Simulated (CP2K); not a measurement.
# CH4ClNSi (SMILES [H]/N=C(/[SiH3])Cl): GFN1-xTB

Aim: the energy difference between two shapes of CH4ClNSi at GFN1-xTB, from 2 runs. Input form: an ASE script.

Program for the calculation: CP2K 2026.2.

2 further runs of the same task are left out: 1 that didn't finish, 1 set aside as unsound or not needed.

### 1 The molecule

CH4ClNSi has 8 atoms, charge 0, and is taken as a singlet. As SMILES, `[H]/N=C(/[SiH3])Cl`. The coordinates come from a PBE0-D4/def2-TZVP relaxation.

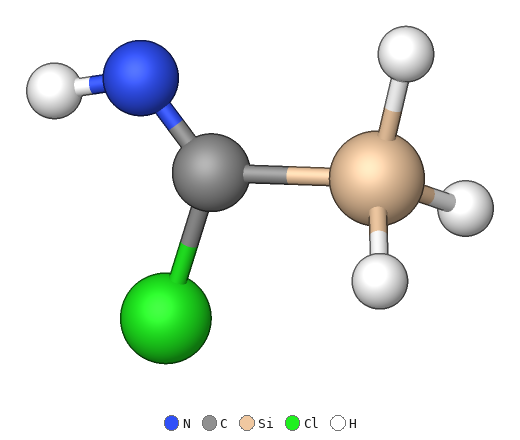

The structure, seen from a chosen angle (nitrogen blue, carbon grey, silicon light orange, chlorine green, hydrogen white).

### 2 Energy and gradient at GFN1-xTB

Contents of calc.py:

```python
import numpy as np
from ase import Atoms
from ase.calculators.cp2k import CP2K

atoms = Atoms(['N', 'C', 'Si', 'Cl', 'H', 'H', 'H', 'H'],
              positions=[(-0.134000, 1.454700, -0.961900),
                         (-0.418500, 0.335400, -0.490000),
                         (0.653400, -0.598300, 0.760300),
                         (-1.899100, -0.560600, -0.931300),
                         (-0.820600, 1.817500, -1.623900),
                         (1.022600, -1.900500, 0.155700),
                         (-0.163500, -0.822600, 1.976900),
                         (1.851900, 0.217300, 1.058400)])
atoms.set_cell([13.8, 13.7, 13.6])
atoms.center()
cp2k_input = """
&FORCE_EVAL
  METHOD Quickstep
  &DFT
    ! Quickstep
    &QS
      METHOD XTB
      EPS_DEFAULT 1.0E-10
      &XTB
        GFN_TYPE TBLITE
        &TBLITE
          METHOD GFN1
        &END TBLITE
        CHECK_ATOMIC_CHARGES F
      &END XTB
    &END QS
    &POISSON
      PERIODIC NONE
      POISSON_SOLVER ANALYTIC
    &END POISSON
    &SCF
      SCF_GUESS ATOMIC
      EPS_SCF 1.0E-06
      MAX_SCF 150
      ADDED_MOS 4
      &DIAGONALIZATION
        ALGORITHM STANDARD
      &END DIAGONALIZATION
      &MIXING
        METHOD DIRECT_P_MIXING
        ALPHA 0.4
      &END MIXING
      &SMEAR ON
        METHOD FERMI_DIRAC
        ELECTRONIC_TEMPERATURE [K] 300
      &END SMEAR
    &END SCF
    ! extra output
    &PRINT
      &MOMENTS
        PERIODIC F
        REFERENCE COM
        MAX_MOMENT 1
      &END MOMENTS
      &MO ON
        ENERGIES T
        OCCUPATION_NUMBERS T
        NDIGITS 6
        &EACH
          QS_SCF 0
        &END EACH
        ADD_LAST NUMERIC
      &END MO
      &HIRSHFELD OFF
      &END HIRSHFELD
    &END PRINT
  &END DFT
  ! atoms, cell and kinds
  &SUBSYS
  &END SUBSYS
&END FORCE_EVAL
"""
calculator = CP2K(command="cp2k.psmp -s", label="qs", inp=cp2k_input, basis_set=None, basis_set_file=None, potential_file=None, pseudo_potential=None, xc=None, cutoff=None, max_scf=None, charge=None, uks=False,
            force_eval_method=None, print_level="LOW", poisson_solver=None, stress_tensor=False)
atoms.calc = calculator
e = atoms.get_potential_energy()
f = atoms.get_forces()
print(f"energy = {e:.6f} eV")
print("forces (eV/angstrom):")
for s, v in zip(atoms.get_chemical_symbols(), f):
    print(f"{s:2s} {v[0]:10.5f} {v[1]:10.5f} {v[2]:10.5f}")
```

Command:

```sh
$ OMP_NUM_THREADS=1 python calc.py
```

The log of the run:

```text
energy = -368.785749 eV
forces (eV/angstrom):
N    -0.30787    0.30291   -0.37934
C     0.34428   -0.74785    0.66349
Si   -0.08157   -0.15435    0.03915
Cl    0.20063    0.18312    0.02424
H     0.03516    0.23434   -0.11477
H    -0.11605    0.43230    0.26306
H     0.32076    0.03527   -0.40758
H    -0.39534   -0.28573   -0.08825
```

qs.out:

```text
CP2K| version string:                                       CP2K version 2026.2
 CP2K| Input file name                                                    qs.inp

 GLOBAL| Basis set file name                                           BASIS_SET
 GLOBAL| Potential file name                                           POTENTIAL
 GLOBAL| Coordinate file name                                      __STD_INPUT__
 GLOBAL| Method name                                                        CP2K
 GLOBAL| Project name                                                         qs
 GLOBAL| Run type                                                   ENERGY_FORCE
 GLOBAL| FFT library                                                       FFTW3
 GLOBAL| Diagonalization library                                       ScaLAPACK
 GLOBAL| Global print level                                                  LOW
 GLOBAL| Total number of message passing processes                             1
 GLOBAL| Number of threads for this process                                    1
 GLOBAL| CPU model name                          AMD EPYC 7R43 64-Core Processor

 GENERATE|  Preliminary Number of Bonds generated:                             0
 GENERATE|  Achieved consistency in connectivity generation.

 *** WARNING in qs_kind_types.F:2330 :: Information provided in the input ***
 *** file regarding BASIS for KIND <N> will be ignored!                   ***

 *** WARNING in qs_kind_types.F:2330 :: Information provided in the input ***
 *** file regarding BASIS for KIND <C> will be ignored!                   ***

 *** WARNING in qs_kind_types.F:2330 :: Information provided in the input ***
 *** file regarding BASIS for KIND <Si> will be ignored!                  ***

 *** WARNING in qs_kind_types.F:2330 :: Information provided in the input ***
 *** file regarding BASIS for KIND <Cl> will be ignored!                  ***

 *** WARNING in qs_kind_types.F:2330 :: Information provided in the input ***
 *** file regarding BASIS for KIND <H> will be ignored!                   ***

                  #####   #####        #     #   #     #       #
                 #     # #     #      #    ##### #     #   # #####  ####
                 #     # #           #       #   ###   #       #   #    #
                 #     #  #####     #        #   #  #  #   #   #   ######
                 #   # #       #   #         #   #   # #   #   #   #
                 #    #  #     #  #          #   #  #  # # #   #    #   #
                  #### #  #####  #           #   ###   ##  #   #     ###

                                   GFN1-xTB
                                 Version 0.0

 TOTAL NUMBERS AND MAXIMUM NUMBERS

  Total number of            - Atomic kinds:                                   5
                             - Atoms:                                          8
                             - Shell sets:                                    18
                             - Shells:                                        18
                             - Primitive Cartesian functions:                100
                             - Cartesian basis functions:                     36
                             - Spherical basis functions:                     34

  Maximum angular momentum of the orbital basis functions:                     2

 SCF PARAMETERS         Density guess:                                    ATOMIC
                        --------------------------------------------------------
                        max_scf:                                             150
                        max_scf_history:                                       0
                        max_diis:                                              4
                        --------------------------------------------------------
                        eps_scf:                                        1.00E-06
                        eps_scf_history:                                0.00E+00
                        eps_diis:                                       1.00E-01
                        eps_eigval:                                     1.00E-05
                        --------------------------------------------------------
                        level_shift [a.u.]:                             0.000000
                        added MOs                                        22    0
                        --------------------------------------------------------
                        Mixing method:                           DIRECT_P_MIXING
                        --------------------------------------------------------
                        Smear method:                                FERMI_DIRAC
                        Electronic temperature [K]:                        300.0
                        Electronic temperature [a.u.]:                  9.50E-04
                        Accuracy threshold:                             1.00E-10
                        --------------------------------------------------------
                        No outer SCF

 Extrapolation method: initial_guess

 Number of electrons:                                                         24
 Number of occupied orbitals:                                                 12
 Number of molecular orbitals:                                                34

 Number of orbital functions:                                                 34
 Number of independent orbital functions:                                     34

 SCF WAVEFUNCTION OPTIMIZATION

  Step     Update method      Time    Convergence         Total energy    Change
  ------------------------------------------------------------------------------
     1 TBLite/Diag 0.40E+00    0.0     0.78463292       -13.0460795980 -1.30E+01
     2 TBLite/Diag 0.40E+00    0.0     0.78136490       -13.4458951712 -4.00E-01
     3 TBLite/Diag 0.40E+00    0.0     0.21951701       -13.5507452417 -1.05E-01
     4 TBLite/Diag 0.40E+00    0.0     0.04628394       -13.5524705892 -1.73E-03
     5 TBLite/Diag 0.40E+00    0.0     0.01329992       -13.5526183208 -1.48E-04
     6 TBLite/Diag 0.40E+00    0.0     0.00333390       -13.5526258286 -7.51E-06
     7 TBLite/Diag 0.40E+00    0.0     0.00192488       -13.5526263620 -5.33E-07
     8 TBLite/Diag 0.40E+00    0.0     0.00096935       -13.5526274706 -1.11E-06
     9 TBLite/Diag 0.40E+00    0.0     0.00007322       -13.5526274829 -1.23E-08
    10 TBLite/Diag 0.40E+00    0.0     0.00001856       -13.5526274835 -5.73E-10
    11 TBLite/Diag 0.40E+00    0.0     0.00000141       -13.5526274835 -2.68E-12
    12 TBLite/Diag 0.40E+00    0.0     0.00000006       -13.5526274835  1.24E-14

  *** SCF run converged in    12 steps ***

  Core Hamiltonian energy:                                    -13.67265718279394
  Repulsive potential energy:                                   0.10468209316174
  Electrostatic energy:                                         0.01814825162618
  Self-consistent dispersion energy:                            0.00000000000000
  Non-self consistent dispersion energy:                       -0.00280064549400
  Correction for halogen bonding:                               0.00000000000000
  Electronic entropic energy:                                  -0.00000000000000
  Fermi energy:                                                -0.33398653577882

  Total energy:                                               -13.55262748350002
  Total energy (extrapolated to T->0):                        -13.55262748350002

 TB_DIPOLE| Dipole type                                             non-periodic
 TB_DIPOLE| Ref. Point [Bohr]      11.99382830      12.76119043      11.92209238
 TB_DIPOLE| Moment [a.u.]           0.10759220       0.00882706       0.06508587
 TB_DIPOLE| Moment [Debye]          0.27347207       0.02243615       0.16543176
 TB_DIPOLE| Derivative [a.u.]       0.00000000       0.00000000       0.00000000

 MO| EIGENVALUES AND OCCUPATION NUMBERS
 MO|
 MO|  Index      Eigenvalue [a.u.]        Eigenvalue [eV]             Occupation
 MO|      1              -0.914381             -24.881563               2.000000
 MO|      2              -0.773082             -21.036634               2.000000
 MO|      3              -0.659175             -17.937066               2.000000
 MO|      4              -0.599367             -16.309611               2.000000
 MO|      5              -0.573990             -15.619064               2.000000
 MO|      6              -0.524240             -14.265287               2.000000
 MO|      7              -0.511271             -13.912389               2.000000
 MO|      8              -0.482429             -13.127556               2.000000
 MO|      9              -0.481365             -13.098598               2.000000
 MO|     10              -0.461539             -12.559114               2.000000
 MO|     11              -0.460045             -12.518468               2.000000
 MO|     12              -0.435909             -11.861692               2.000000
 MO|     13              -0.301060              -8.192273               0.000000
 MO|     14              -0.217714              -5.924289               0.000000
 MO|     15              -0.193791              -5.273318               0.000000
 MO|     16              -0.186032              -5.062193               0.000000
 MO|     17              -0.179872              -4.894554               0.000000
 MO|     18              -0.098701              -2.685788               0.000000
 MO|     19              -0.087662              -2.385412               0.000000
 MO|     20              -0.076465              -2.080728               0.000000
 MO|     21              -0.068883              -1.874415               0.000000
 MO|     22              -0.064445              -1.753632               0.000000
 MO|     23              -0.062963              -1.713309               0.000000
 MO|     24              -0.042108              -1.145820               0.000000
 MO|     25              -0.040732              -1.108365               0.000000
 MO|     26              -0.026063              -0.709204               0.000000
 MO|     27               0.004278               0.116412               0.000000
 MO|     28               0.163993               4.462478               0.000000
 MO|     29               0.258250               7.027341               0.000000
 MO|     30               0.352990               9.605348               0.000000
 MO|     31               0.670484              18.244804               0.000000
 MO|     32               0.930212              25.312361               0.000000
 MO|     33               1.238502              33.701351               0.000000
 MO|     34               1.269917              34.556211               0.000000
 MO| Sum:                                                              24.000000
 MO| E(Fermi):           -0.333987 a.u.         -9.088236 eV
 MO| Band gap:            0.134849 a.u.          3.669419 eV

 ENERGY| Total FORCE_EVAL ( QS ) energy [hartree]            -13.552627483500023

 -------------------------------------------------------------------------------
 -                                                                             -
 -                                T I M I N G                                  -
 -                                                                             -
 -------------------------------------------------------------------------------
 SUBROUTINE                       CALLS  ASD         SELF TIME        TOTAL TIME
                                MAXIMUM       AVERAGE  MAXIMUM  AVERAGE  MAXIMUM
 CP2K                                 1  1.0    0.039    0.039    0.094    0.094
 qs_forces                            1  2.0    0.000    0.000    0.036    0.036
 qs_energies                          1  3.0    0.000    0.000    0.029    0.029
 scf_env_do_scf                       1  4.0    0.000    0.000    0.024    0.024
 scf_env_do_scf_inner_loop           12  5.0    0.001    0.001    0.024    0.024
 qs_scf_new_mos                      12  6.0    0.000    0.000    0.020    0.020
 cp_dbcsr_plus_fm_fm_t               14  7.9    0.000    0.000    0.011    0.011
 calculate_dm_sparse                 13  7.0    0.000    0.000    0.011    0.011
 read_input                           1  2.0    0.005    0.005    0.009    0.009
 dbcsr_multiply_generic              14  8.9    0.000    0.000    0.009    0.009
 qs_init_subsys                       1  2.0    0.003    0.003    0.008    0.008
 qs_env_rebuild_pw_env                3  3.7    0.000    0.000    0.005    0.005
 pw_env_rebuild                       2  4.5    0.000    0.000    0.005    0.005
 make_m2s                            28  9.9    0.000    0.000    0.005    0.005
 eigensolver                         13  7.0    0.001    0.001    0.005    0.005
 -------------------------------------------------------------------------------

 -------------------------------------------------------------------------------
```

Wall time 1.7 s (1 thread of AMD EPYC 7R43 (Zen 3), shared host); peak memory 0.19 GiB.

(Continued in part 2 of 2.)
